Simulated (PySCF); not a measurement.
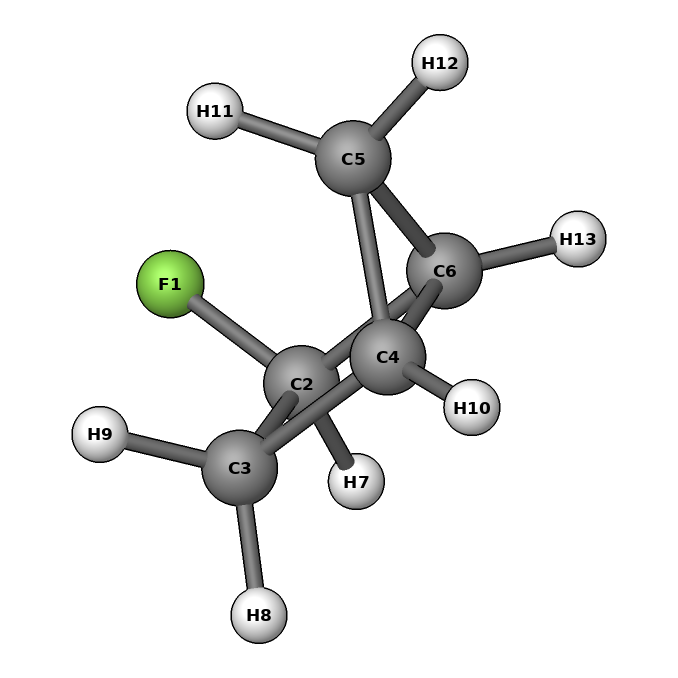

The questions are on isotropic NMR shieldings of the H atoms. The geometry was computed by an optimisation with GFN2-xTB. No frequency run is at hand to confirm it as a minimum. Level of theory: GIAO PBE0/pcSseg-1 NMR shielding, non-relativistic, gas phase (PySCF 2.14.0).

List the isotropic NMR shieldings of the H atoms.

```csv
atom,σ (ppm)
H7,26.65
H8,29.38
H9,30.12
H10,30.30
H11,30.85
H12,31.02
H13,29.75
```

The PBE0/pcSseg-1 NMR shielding run behind this (13 atoms in its input) needed 12 s on one thread (processor not recorded).
